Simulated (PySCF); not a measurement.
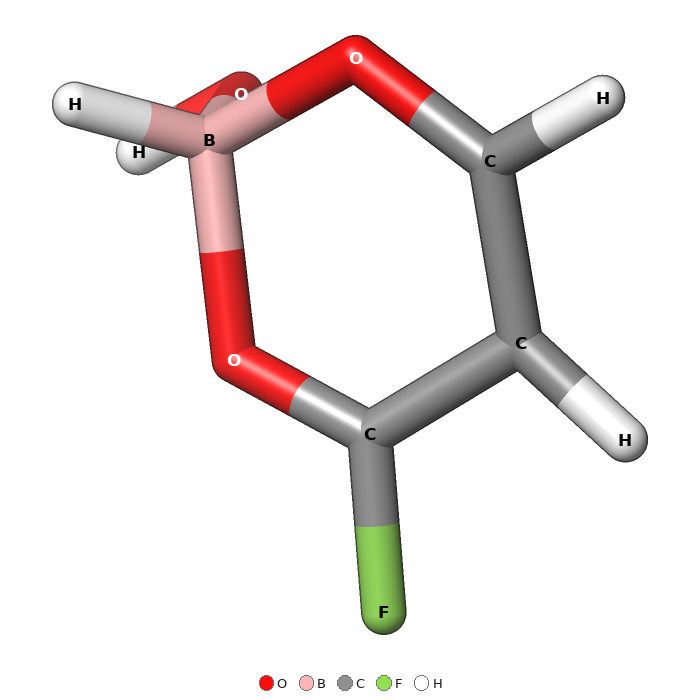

Rendered structure (stick style).

Geometry: a frame of a GFN2-xTB molecular-dynamics simulation, not a minimum.

Identify the structure.

It has 12 atoms: 3 carbon, 4 hydrogen, 1 boron, 1 fluorine and 3 oxygen (C₃H₄BFO₃). Coordination: 3 O bent; 1 B tetrahedral; 3 C trigonal planar.

The PBE0/pcSseg-1 NMR shielding run behind this (12 atoms in its input) took 28 s of wall time on one thread (processor not recorded).
